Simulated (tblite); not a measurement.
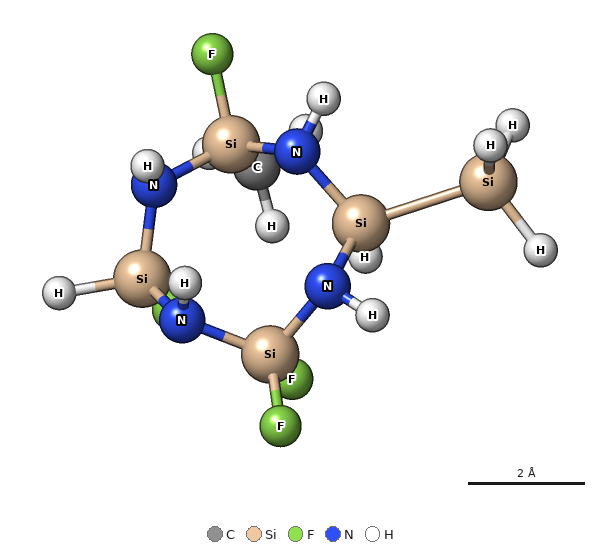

*The input geometry (ball-and-stick view, seen at a tilt).*

# CH$_{12}$F$_{4}$N$_{4}$Si$_{5}$: geometry relaxation (part 1 of 2)

The run: geometry relaxation of CH$_{12}$F$_{4}$N$_{4}$Si$_{5}$, SMILES C[Si@@]1(F)N[Si@@H](F)N[Si](F)(F)N[Si@H]([SiH3])N1. Method and program: GFN2-xTB geometry optimisation, gas phase (tblite 0.8.0).

The run did not end well.

## Input
```
{"job": {"xc": "GFN2-xTB", "basis": "xTB", "kind": "relax"}, "charge": 0, "multiplicity": 1}
C     -2.335200     0.165000    -1.271100
Si    -1.807700    -0.436200     0.354200
F     -3.091300    -0.356200     1.309700
N     -1.284000    -2.003800     0.525400
Si    -0.161000    -2.593600    -0.528700
F     -0.367100    -1.995800    -1.994900
N      1.341300    -2.327400     0.104600
Si     2.144500    -0.986600    -0.440100
F      3.710200    -1.291100    -0.370300
F      1.759200    -0.490900    -1.894500
N      1.871300     0.170400     0.727600
Si     0.561000     1.185000     0.421800
Si     0.949800     3.400000     1.209800
N     -0.678200     0.429500     1.256900
H     -1.552700     0.188900    -2.020200
H     -2.737800     1.189700    -1.190800
H     -3.149800    -0.450000    -1.670000
H     -1.030600    -2.183900     1.496800
H     -0.348900    -4.047800    -0.572400
H      1.297300    -2.244400     1.119100
H      2.730700     0.716600     0.762300
H      0.268800     1.331200    -1.014800
H      1.230500     3.377600     2.675200
H     -0.260000     4.218700     0.935100
H      2.136400     3.965300     0.492400
H     -1.217700     1.092500     1.827100
```

The first line tells a small driver script what to run in tblite; the rest is the geometry in Å.

Hardware: 1 CPU thread, shared host.

Launch command:
```bash
OMP_NUM_THREADS=1 python <driver script> task.json out
```

## The program's output
```
step      E/eV     max force
  0   -1303.76688    3.845
  1   -1304.30225    1.541
  2   -1304.53241    1.201
  3   -1304.73807    0.918
  4   -1304.87236    0.942
  5   -1305.02108    0.813
  6   -1305.13769    0.580
  7   -1305.23410    0.555
  8   -1305.27815    0.413
  9   -1305.30727    0.347
 10   -1305.33951    0.439
 11   -1305.37969    0.568
 12   -1305.42049    0.457
 13   -1305.45064    0.303
 14   -1305.47168    0.329
 15   -1305.49320    0.320
 16   -1305.51704    0.352
 17   -1305.54012    0.327
 18   -1305.55739    0.324
 19   -1305.57427    0.411
 20   -1305.59304    0.458
 21   -1305.63039    0.324
 22   -1305.64101    0.254
 23   -1305.65611    0.188
 24   -1305.66447    0.210
 25   -1305.67565    0.214
 26   -1305.68534    0.251
 27   -1305.69351    0.212
 28   -1305.69867    0.160
 29   -1305.70308    0.162
 30   -1305.70724    0.143
 31   -1305.71175    0.134
 32   -1305.71570    0.156
 33   -1305.71830    0.107
 34   -1305.71986    0.081
 35   -1305.72104    0.085
 36   -1305.72214    0.088
 37   -1305.72337    0.065
 38   -1305.72450    0.059
 39   -1305.72505    0.043
 40   -1305.72546    0.037
 41   -1305.72546    0.037
 42   -1305.72565    0.033
 43   -1305.72638    0.043
 44   -1305.72661    0.043
 45   -1305.72712    0.041
 46   -1305.72744    0.040
 47   -1305.72788    0.053
 48   -1305.72833    0.054
 49   -1305.72886    0.046
 50   -1305.72936    0.052
 51   -1305.72984    0.045
 52   -1305.73027    0.052
 53   -1305.73067    0.038
 54   -1305.73102    0.040
 55   -1305.73131    0.039
 56   -1305.73158    0.051
 57   -1305.73189    0.044
 58   -1305.73227    0.041
 59   -1305.73267    0.043
 60   -1305.73302    0.039
 61   -1305.73330    0.038
 62   -1305.73358    0.036
 63   -1305.73388    0.041
 64   -1305.73417    0.033
 65   -1305.73438    0.029
 66   -1305.73453    0.023
 67   -1305.73468    0.029
 68   -1305.73487    0.032
 69   -1305.73514    0.044
 70   -1305.73545    0.039
 71   -1305.73573    0.033
 72   -1305.73599    0.041
 73   -1305.73625    0.042
 74   -1305.73657    0.041
 75   -1305.73694    0.053
 76   -1305.73727    0.051
 77   -1305.73750    0.034
 78   -1305.73766    0.027
 79   -1305.73780    0.026
 80   -1305.73793    0.033
 81   -1305.73806    0.030
 82   -1305.73816    0.021
 83   -1305.73827    0.020
 84   -1305.73839    0.023
 85   -1305.73855    0.035
 86   -1305.73873    0.036
 87   -1305.73891    0.027
 88   -1305.73909    0.029
 89   -1305.73924    0.029
 90   -1305.73938    0.031
 91   -1305.73952    0.027
 92   -1305.73969    0.024
 93   -1305.73990    0.032
 94   -1305.74014    0.036
 95   -1305.74034    0.038
 96   -1305.74046    0.028
 97   -1305.74056    0.020
 98   -1305.74069    0.026
 99   -1305.74086    0.034
100   -1305.74102    0.026
101   -1305.74112    0.021
102   -1305.74116    0.019
103   -1305.74121    0.016
104   -1305.74129    0.022
105   -1305.74142    0.025
106   -1305.74151    0.020
107   -1305.74159    0.017
108   -1305.74167    0.021
109   -1305.74178    0.026
110   -1305.74191    0.024
111   -1305.74203    0.023
112   -1305.74214    0.024
113   -1305.74226    0.025
114   -1305.74242    0.027
115   -1305.74262    0.032
116   -1305.74286    0.041
117   -1305.74309    0.045
118   -1305.74328    0.027
119   -1305.74343    0.025
120   -1305.74357    0.023
121   -1305.74373    0.027
122   -1305.74394    0.031
123   -1305.74415    0.032
124   -1305.74438    0.031
125   -1305.74460    0.030
126   -1305.74484    0.033
127   -1305.74509    0.038
128   -1305.74537    0.046
129   -1305.74564    0.046
130   -1305.74590    0.030
131   -1305.74614    0.041
132   -1305.74643    0.044
133   -1305.74670    0.043
134   -1305.74701    0.043
135   -1305.74733    0.049
136   -1305.74774    0.055
137   -1305.74813    0.054
138   -1305.74856    0.040
139   -1305.74889    0.036
140   -1305.74922    0.047
141   -1305.74975    0.067
142   -1305.75047    0.073
143   -1305.75082    0.094
144   -1305.75129    0.146
145   -1305.75187    0.047
146   -1305.75219    0.029
147   -1305.75271    0.037
148   -1305.75315    0.054
149   -1305.75373    0.063
150   -1305.75439    0.064
151   -1305.75492    0.097
152   -1305.75569    0.066
153   -1305.75680    0.084
154   -1305.75822    0.091
155   -1305.75900    0.104
156   -1305.75955    0.060
157   -1305.76000    0.108
158   -1305.76051    0.069
159   -1305.76130    0.037
160   -1305.76178    0.053
161   -1305.76259    0.055
162   -1305.76318    0.051
163   -1305.76362    0.087
164   -1305.76381    0.119
165   -1305.76434    0.040
166   -1305.76479    0.031
167   -1305.76547    0.050
168   -1305.76598    0.039
169   -1305.76645    0.051
170   -1305.76676    0.059
171   -1305.76742    0.061
172   -1305.76792    0.029
173   -1305.76829    0.084
174   -1305.76868    0.029
175   -1305.76898    0.043
176   -1305.76929    0.051
177   -1305.76963    0.077
178   -1305.77018    0.056
179   -1305.77083    0.058
180   -1305.77139    0.044
181   -1305.77178    0.051
182   -1305.77211    0.084
183   -1305.77247    0.060
184   -1305.77288    0.049
185   -1305.77342    0.055
186   -1305.77367    0.054
187   -1305.77436    0.059
188   -1305.77505    0.046
189   -1305.77550    0.056
190   -1305.77580    0.043
191   -1305.77604    0.048
192   -1305.77636    0.049
193   -1305.77668    0.040
194   -1305.77692    0.025
195   -1305.77710    0.025
196   -1305.77734    0.029
197   -1305.77756    0.035
198   -1305.77779    0.042
199   -1305.77804    0.045
200   -1305.77833    0.046
201   -1305.77857    0.038
202   -1305.77885    0.057
203   -1305.77917    0.056
204   -1305.77943    0.033
205   -1305.77959    0.025
206   -1305.77981    0.026
207   -1305.78004    0.026
208   -1305.78028    0.024
209   -1305.78046    0.028
210   -1305.78059    0.031
211   -1305.78073    0.036
212   -1305.78091    0.031
213   -1305.78125    0.045
214   -1305.78139    0.037
215   -1305.78161    0.033
216   -1305.78182    0.033
217   -1305.78211    0.032
218   -1305.78245    0.046
219   -1305.78274    0.077
220   -1305.78184    0.176
221   -1305.78326    0.033
222   -1305.78348    0.032
223   -1305.78419    0.047
224   -1305.78439    0.034
225   -1305.78502    0.046
226   -1305.78545    0.057
227   -1305.78606    0.065
228   -1305.78648    0.100
229   -1305.78703    0.065
230   -1305.78758    0.060
231   -1305.78796    0.039
232   -1305.78845    0.048
233   -1305.78879    0.044
234   -1305.78915    0.036
235   -1305.78944    0.030
236   -1305.78967    0.029
237   -1305.78989    0.032
238   -1305.79005    0.054
239   -1305.79017    0.043
240   -1305.79039    0.029
241   -1305.79060    0.028
242   -1305.79082    0.036
243   -1305.79109    0.032
244   -1305.79129    0.026
245   -1305.79141    0.023
246   -1305.79151    0.022
247   -1305.79164    0.026
248   -1305.79180    0.022
249   -1305.79191    0.022
250   -1305.79197    0.020
251   -1305.79206    0.018
252   -1305.79220    0.032
253   -1305.79236    0.037
254   -1305.79253    0.027
255   -1305.79268    0.024
256   -1305.79282    0.028
257   -1305.79297    0.034
258   -1305.79310    0.039
259   -1305.79328    0.029
260   -1305.79347    0.034
261   -1305.79378    0.039
262   -1305.79401    0.042
263   -1305.79443    0.038
264   -1305.79476    0.037
265   -1305.79503    0.048
266   -1305.79532    0.052
267   -1305.79568    0.053
268   -1305.79625    0.061
269   -1305.79673    0.044
270   -1305.79745    0.062
271   -1305.79860    0.091
272   -1305.79955    0.082
273   -1305.80011    0.124
274   -1305.80114    0.053
275   -1305.80175    0.058
276   -1305.80268    0.090
277   -1305.80352    0.098
278   -1305.80434    0.121
279   -1305.80483    0.060
280   -1305.80522    0.098
281   -1305.80612    0.068
282   -1305.80722    0.037
283   -1305.80833    0.061
284   -1305.80879    0.094
285   -1305.80916    0.061
286   -1305.80998    0.052
287   -1305.81051    0.056
288   -1305.81108    0.053
289   -1305.81146    0.064
290   -1305.81196    0.055
291   -1305.81261    0.060
292   -1305.81305    0.057
293   -1305.81366    0.068
294   -1305.81415    0.042
295   -1305.81455    0.034
296   -1305.81486    0.052
297   -1305.81512    0.040
298   -1305.81541    0.041
299   -1305.81562    0.024
300   -1305.81578    0.028
301   -1305.81591    0.029
302   -1305.81604    0.027
303   -1305.81616    0.022
304   -1305.81628    0.021
305   -1305.81637    0.017
306   -1305.81643    0.017
307   -1305.81648    0.017
308   -1305.81653    0.012
309   -1305.81659    0.014
310   -1305.81664    0.014
311   -1305.81667    0.013
312   -1305.81670    0.014
313   -1305.81674    0.015
314   -1305.81679    0.014
315   -1305.81683    0.014
316   -1305.81689    0.017
317   -1305.81695    0.019
318   -1305.81702    0.022
319   -1305.81709    0.017
320   -1305.81716    0.014
321   -1305.81723    0.016
322   -1305.81728    0.017
323   -1305.81733    0.016
324   -1305.81737    0.012
325   -1305.81742    0.012
326   -1305.81747    0.014
327   -1305.81751    0.012
328   -1305.81754    0.010
329   -1305.81756    0.010
330   -1305.81760    0.013
331   -1305.81763    0.015
332   -1305.81767    0.011
333   -1305.81770    0.012
334   -1305.81774    0.012
335   -1305.81778    0.017
336   -1305.81783    0.016
337   -1305.81789    0.015
338   -1305.81794    0.016
339   -1305.81800    0.019
340   -1305.81806    0.024
341   -1305.81813    0.020
342   -1305.81820    0.019
343   -1305.81828    0.016
344   -1305.81837    0.023
345   -1305.81848    0.029
346   -1305.81860    0.027
347   -1305.81872    0.028
348   -1305.81882    0.019
349   -1305.81891    0.019
350   -1305.81901    0.026
351   -1305.81915    0.047
352   -1305.81937    0.063
353   -1305.81965    0.061
354   -1305.81989    0.034
355   -1305.82004    0.022
356   -1305.82015    0.040
357   -1305.82026    0.046
358   -1305.82044    0.039
359   -1305.82060    0.026
360   -1305.82074    0.026
361   -1305.82090    0.026
362   -1305.82109    0.030
363   -1305.82129    0.032
364   -1305.82149    0.044
365   -1305.82170    0.038
366   -1305.82205    0.038
367   -1305.82228    0.043
368   -1305.82251    0.063
369   -1305.82278    0.032
370   -1305.82312    0.046
371   -1305.82354    0.062
372   -1305.82394    0.053
373   -1305.82433    0.084
374   -1305.82406    0.140
375   -1305.82480    0.041
376   -1305.82500    0.050
377   -1305.82563    0.040
378   -1305.82586    0.031
379   -1305.82615    0.035
380   -1305.82637    0.040
381   -1305.82668    0.047
382   -1305.82702    0.046
383   -1305.82742    0.046
384   -1305.82776    0.039
385   -1305.82801    0.060
386   -1305.82820    0.058
387   -1305.82848    0.035
388   -1305.82884    0.047
389   -1305.82918    0.047
390   -1305.82957    0.053
391   -1305.82994    0.036
392   -1305.83031    0.058
393   -1305.83067    0.055
394   -1305.83102    0.043
395   -1305.83145    0.045
396   -1305.83187    0.037
397   -1305.83226    0.047
398   -1305.83271    0.065
399   -1305.83308    0.052
400   -1305.83336    0.042
401   -1305.83364    0.033
402   -1305.83398    0.036
403   -1305.83428    0.040
404   -1305.83456    0.030
405   -1305.83483    0.031
406   -1305.83506    0.036
407   -1305.83527    0.033
408   -1305.83549    0.031
409   -1305.83575    0.026
410   -1305.83599    0.031
411   -1305.83616    0.022
412   -1305.83625    0.018
413   -1305.83637    0.026
414   -1305.83656    0.027
415   -1305.83680    0.036
416   -1305.83703    0.037
417   -1305.83724    0.029
418   -1305.83746    0.040
419   -1305.83773    0.042
420   -1305.83806    0.037
421   -1305.83836    0.036
422   -1305.83862    0.039
423   -1305.83886    0.035
424   -1305.83915    0.038
425   -1305.83948    0.039
426   -1305.83983    0.033
427   -1305.84018    0.047
428   -1305.84050    0.045
429   -1305.84075    0.036
430   -1305.84093    0.025
431   -1305.84106    0.024
432   -1305.84118    0.033
433   -1305.84133    0.033
434   -1305.84153    0.029
435   -1305.84176    0.033
436   -1305.84196    0.041
437   -1305.84214    0.030
438   -1305.84232    0.030
439   -1305.84255    0.035
440   -1305.84287    0.046
441   -1305.84326    0.053
442   -1305.84363    0.041
443   -1305.84392    0.060
444   -1305.84420    0.042
445   -1305.84454    0.048
446   -1305.84516    0.051
447   -1305.84559    0.050
448   -1305.84604    0.047
449   -1305.84645    0.045
450   -1305.84690    0.041
451   -1305.84707    0.073
452   -1305.84770    0.076
453   -1305.84816    0.044
454   -1305.84884    0.065
455   -1305.84926    0.055
456   -1305.84993    0.057
457   -1305.85049    0.052
458   -1305.85094    0.051
459   -1305.85115    0.112
460   -1305.85185    0.063
461   -1305.85240    0.043
462   -1305.85323    0.039
463   -1305.85384    0.056
464   -1305.85441    0.108
465   -1305.85517    0.058
466   -1305.85578    0.050
467   -1305.85645    0.065
468   -1305.85703    0.056
469   -1305.85765    0.084
470   -1305.85823    0.057
471   -1305.85868    0.075
472   -1305.85938    0.068
473   -1305.85988    0.049
474   -1305.86037    0.045
475   -1305.86070    0.040
476   -1305.86113    0.042
477   -1305.86175    0.071
478   -1305.86228    0.055
479   -1305.86270    0.041
480   -1305.86295    0.028
481   -1305.86310    0.049
482   -1305.86330    0.039
483   -1305.86356    0.039
484   -1305.86377    0.033
485   -1305.86401    0.029
486   -1305.86420    0.025
487   -1305.86435    0.024
488   -1305.86450    0.028
489   -1305.86469    0.033
490   -1305.86490    0.034
491   -1305.86511    0.030
492   -1305.86527    0.040
493   -1305.86542    0.036
494   -1305.86556    0.036
495   -1305.86574    0.031
496   -1305.86591    0.037
497   -1305.86609    0.039
498   -1305.86627    0.027
499   -1305.86645    0.031
500   -1305.86663    0.033
501   -1305.86682    0.037
502   -1305.86702    0.028
503   -1305.86725    0.036
504   -1305.86751    0.040
505   -1305.86782    0.045
506   -1305.86818    0.054
507   -1305.86853    0.046
508   -1305.86884    0.041
509   -1305.86908    0.038
510   -1305.86932    0.044
511   -1305.86956    0.033
512   -1305.86987    0.036
513   -1305.87006    0.048
514   -1305.87042    0.047
515   -1305.87071    0.039
516   -1305.87094    0.031
517   -1305.87113    0.042
518   -1305.87134    0.033
519   -1305.87163    0.041
520   -1305.87183    0.032
521   -1305.87205    0.030
522   -1305.87223    0.029
523   -1305.87240    0.029
524   -1305.87257    0.030
525   -1305.87273    0.031
526   -1305.87286    0.025
527   -1305.87294    0.019
528   -1305.87301    0.017
529   -1305.87308    0.015
530   -1305.87315    0.017
531   -1305.87323    0.020
532   -1305.87331    0.018
533   -1305.87339    0.020
534   -1305.87347    0.019
535   -1305.87358    0.026
536   -1305.87369    0.032
537   -1305.87381    0.029
538   -1305.87390    0.020
539   -1305.87399    0.019
540   -1305.87408    0.023
541   -1305.87418    0.025
```

## Trajectory as extended XYZ (Å, eV, eV/Å), 12 frames, from step=0 to step=541
```
26
Properties=species:S:1:pos:R:3:forces:R:3 step=0 energy=-1303.76688
C    -2.3352    0.1650   -1.2711   -1.0350   0.8610  -1.7710
Si   -1.8077   -0.4362    0.3542   -1.2140   0.4250   0.5480
F    -3.0913   -0.3562    1.3097   -0.8310   0.0540   0.5270
N    -1.2840   -2.0038    0.5254   -1.0810  -1.1900   1.8110
Si   -0.1610   -2.5936   -0.5287   -1.0310  -2.8810  -2.3280
F    -0.3671   -1.9958   -1.9949   -0.0520  -0.0930  -0.0020
N     1.3413   -2.3274    0.1046    1.4290  -0.9490   1.5670
Si    2.1445   -0.9866   -0.4401    1.5120   0.0430  -0.9830
F     3.7102   -1.2911   -0.3703    0.2820  -0.0010  -0.3790
F     1.7592   -0.4909   -1.8945    0.3710  -0.1140  -0.4170
N     1.8713    0.1704    0.7276    2.0940   1.1610   0.6980
Si    0.5610    1.1850    0.4218    0.2820   3.4840  -0.4460
Si    0.9498    3.4000    1.2098    0.0770  -1.0060  -0.2060
N    -0.6782    0.4295    1.2569   -1.2600   1.3190   1.8580
H    -1.5527    0.1889   -2.0202   -0.0050  -0.0510  -0.0020
H    -2.7378    1.1897   -1.1908    0.1750  -0.3960  -0.0200
H    -3.1498   -0.4500   -1.6700    0.2160   0.1130   0.0520
H    -1.0306   -2.1839    1.4968   -0.3480  -0.1440  -0.3600
H    -0.3489   -4.0478   -0.5724    0.0510   0.1510  -0.2650
H     1.2973   -2.2444    1.1191    0.1670  -0.4410  -0.2820
H     2.7307    0.7166    0.7623   -0.2480  -0.0310   0.5200
H     0.2688    1.3312   -1.0148   -0.0130  -0.0450  -0.1010
H     1.2305    3.3776    2.6752   -0.0880   0.2480  -0.4630
H    -0.2600    4.2187    0.9351    0.4030  -0.0790   0.1580
H     2.1364    3.9653    0.4924   -0.4560  -0.0230   0.3510
H    -1.2177    1.0925    1.8271    0.6030  -0.4170  -0.0670
26
Properties=species:S:1:pos:R:3:forces:R:3 step=49 energy=-1305.72886
C    -2.5458    0.1115   -1.3037   -0.0130   0.0050  -0.0420
Si   -1.9346   -0.3451    0.4144   -0.0210   0.0090  -0.0060
F    -3.1286   -0.3149    1.5183   -0.0130  -0.0020   0.0240
N    -1.4226   -1.9997    0.5030    0.0000   0.0060  -0.0060
Si   -0.2013   -2.7724   -0.4259    0.0140   0.0140   0.0040
F    -0.3988   -2.2442   -1.9252    0.0040  -0.0180  -0.0100
N     1.4141   -2.3444    0.0131    0.0260   0.0020  -0.0010
Si    2.3135   -0.9505   -0.4163   -0.0040   0.0180   0.0030
F     3.8553   -1.3054   -0.1486   -0.0220   0.0090   0.0020
F     2.2038   -0.7222   -1.9893    0.0170  -0.0020   0.0080
N     1.9912    0.5246    0.3845   -0.0020  -0.0050   0.0170
Si    0.5715    1.5388    0.2480    0.0110  -0.0210  -0.0280
Si    1.0172    3.5491    1.2726    0.0010  -0.0270  -0.0080
N    -0.8139    0.8216    1.0187    0.0180  -0.0090   0.0030
H    -1.7373    0.0221   -2.0190    0.0090  -0.0100  -0.0370
H    -2.9187    1.1290   -1.3469    0.0010   0.0290   0.0360
H    -3.3419   -0.5489   -1.6299   -0.0240  -0.0320   0.0130
H    -1.8108   -2.5290    1.2642   -0.0020   0.0090   0.0250
H    -0.3499   -4.2141   -0.3993    0.0010   0.0190  -0.0030
H     1.8283   -2.9019    0.7400    0.0010  -0.0070  -0.0020
H     2.6800    0.7884    1.0693    0.0000  -0.0030   0.0000
H     0.2487    1.5438   -1.1806   -0.0050   0.0030  -0.0010
H     1.2828    3.4722    2.7177    0.0070  -0.0190   0.0350
H    -0.1045    4.4824    1.1440   -0.0220   0.0230   0.0000
H     2.1824    4.2436    0.7173    0.0290   0.0100  -0.0150
H    -0.9009    0.9883    2.0100   -0.0100   0.0000  -0.0120
```

Run time: the GFN2-xTB geometry optimisation behind this (26 atoms in its input) lasted 11 s of wall time on one thread of Arm Neoverse V1. The machine was shared with other jobs.
